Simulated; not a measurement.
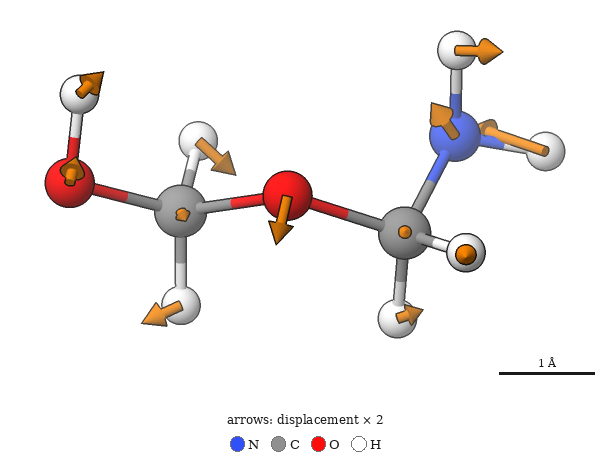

This is a relaxation of C2H7NO2 (coarse preliminary run). The starting structure is drawn; orange arrows show the displacements, 2 times their true length. The two geometries are superimposed by the best rigid fit.

Style: ball-and-stick. Shown face on.

The start comes from a force field.

Level of theory: RKS PBE-D4/def2-SVP.

Input
```yaml
crystal:
  periodic: [false, false, false]
  atoms:
    - {symbol: N, position_ang: [-0.808500, -0.151400, 1.523900]}
    - {symbol: C, position_ang: [-0.533000, -0.920000, 0.358900]}
    - {symbol: O, position_ang: [-0.342500, -0.091700, -0.781500]}
    - {symbol: C, position_ang: [1.059500, 0.487200, -0.766800]}
    - {symbol: O, position_ang: [1.163700, 1.175500, -1.994400]}
    - {symbol: H, position_ang: [-1.643300, 0.501900, 1.247800]}
    - {symbol: H, position_ang: [-1.170900, -0.711100, 2.259000]}
    - {symbol: H, position_ang: [-1.340400, -1.549800, 0.120100]}
    - {symbol: H, position_ang: [0.336700, -1.546700, 0.601100]}
    - {symbol: H, position_ang: [1.754300, -0.302100, -0.692000]}
    - {symbol: H, position_ang: [1.103000, 1.172200, 0.093900]}
    - {symbol: H, position_ang: [0.498300, 1.880900, -1.935800]}
basis:
  gaussian: {orbitals: def2-SVP}
hamiltonian: {xc: pbe, dispersion: d4}
relax: {f_tol: 0.03, max_steps: 200}
```

Launched with:
```bash
dft run in.yaml --threads 4 --pin off --events-out ev --progress --plain --max-ram 10444MiB
```

**Which element moves most?**

Hydrogen: up to 0.53 Å, against 0.27 Å for nitrogen.

**What did the optimiser do to the structure, and how much energy did it gain?**

The energy falls by 0.559 eV in 9 accepted moves (10 points after the start). Largest force component: 3.7 eV/Å at the start, 0.029 eV/Å at the end. The line search rejected the trial step at point 4 of the run, counted from 0. The largest move after the best rigid fit is that of H7, 0.53 Å. By element the largest moves are H 0.53 Å, N 0.27 Å, O 0.27 Å, C 0.08 Å. Among the contacts that change: O3–C4 1.517 → 1.423 Å, N1–H6 1.095 → 1.026 Å, C2–H8 1.051 → 1.115 Å, N1–H7 0.992 → 1.025 Å. Bond angles that change, for instance: C2–N1–H6 105.3° → 111.8°, O5–C4–H10 112.2° → 106.5°, O3–C4–O5 104.2° → 109.6°. Among other motions, groups turn about N1–C2 by about 35°, O3–C4 by about 25°. The run took 12 s on 4 threads of Arm Neoverse V2 (shared host).
